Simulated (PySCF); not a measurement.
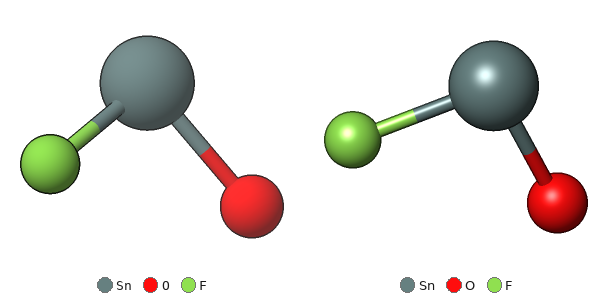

Both panels show the same species.

The species is neutral and a spin doublet. The geometry was computed by an optimisation with PBE0/def2-TZVP with core potentials.

Question: Count the atoms of each element.

Answer: SnOF, 3 atoms: 1 tin, 1 oxygen and 1 fluorine.

Question: What is the point group of this geometry?

Answer: Cs.

Question: What is its SMILES?

Answer: [O][Sn][F]

Question: Count the bonded pairs by element.

Answer: 1 O–Sn, 1 F–Sn.

The parts below concern this one geometry. Atoms keep their numbers from picture to picture.

### Electronic properties

Method: UKS-based PBE0, Sn def2-TZVP with ECP28, O def2-TZVP, F def2-TZVP; scalar-relativistic core potentials; density fitting (PySCF 2.14.0).

Question: Estimate the harmonic zero-point energy.

Answer: 7.8 kJ/mol.

Question: Estimate the mean static polarisability.

Answer: 39.7 bohr³.

Question: Give the dipole moment at this level.

Answer: 3.37 D.

Question: Estimate the HOMO energy (Kohn–Sham orbital).

Answer: −8.15 eV.

### Charges

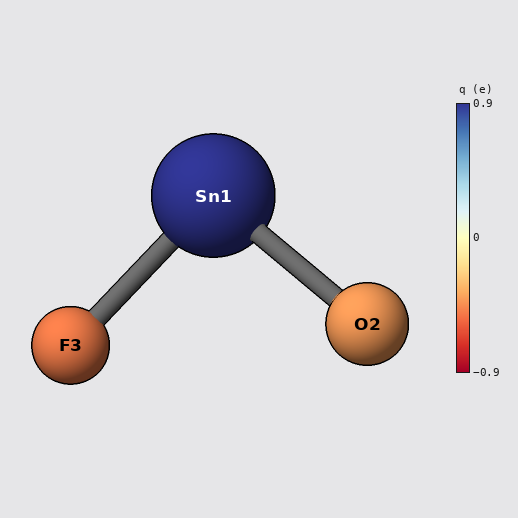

Atoms are coloured by their Mulliken charges. Properties computed with UKS-based PBE0, Sn def2-TZVP with ECP28, O def2-TZVP, F def2-TZVP; scalar-relativistic core potentials; density fitting (PySCF 2.14.0).

Give the Mulliken charges atom by atom.

| atom | value (e) |
| --- | --- |
| Sn1 | 0.89 |
| O2 | −0.41 |
| F3 | −0.49 |

### Spin distribution

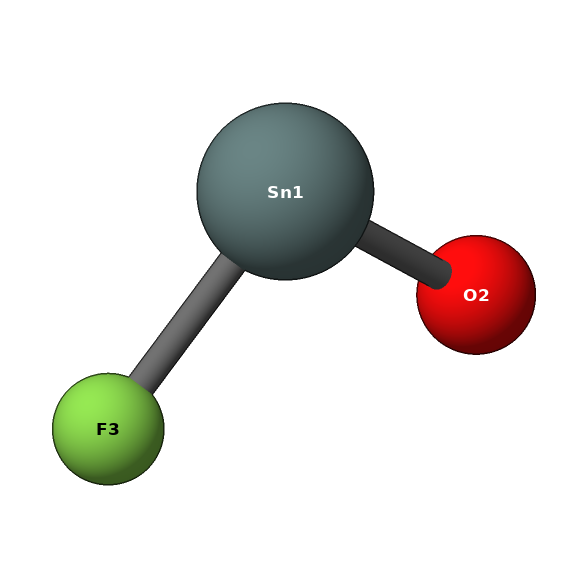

The questions are on Mulliken spin populations. Level of theory: UKS-based PBE0, Sn def2-TZVP with ECP28, O def2-TZVP, F def2-TZVP; scalar-relativistic core potentials; density fitting (PySCF 2.14.0).

List the Mulliken spin populations.

```json
{"atom": "Sn1", "value (e)": "−0.01"}
{"atom": "O2", "value (e)": "1.00"}
{"atom": "F3", "value (e)": "0.02"}
```

### Bond orders

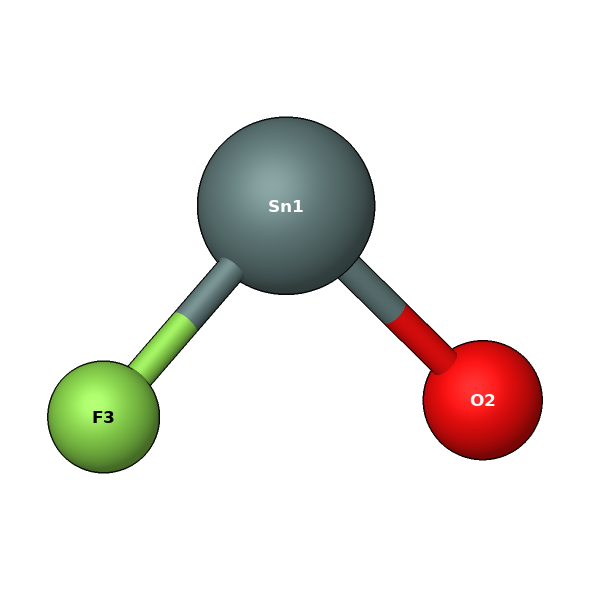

Every bond is drawn as one stick. Method: PBE0/def2-TZVP, core potentials on Sn (PySCF 2.14.0).

List the Mayer bond orders of Sn1–O2, Sn1–F3.

| bond | Mayer order | length (Å) |
| --- | --- | --- |
| Sn1–O2 | 1.00 | 1.993 |
| Sn1–F3 | 0.83 | 1.935 |

Mulliken values depend strongly on the basis set.

Run time: the PySCF run behind this (3 atoms in its input) took 61 s (wall time) on 4 threads of Arm Neoverse N1. The host was shared with other jobs, which can slow a run.
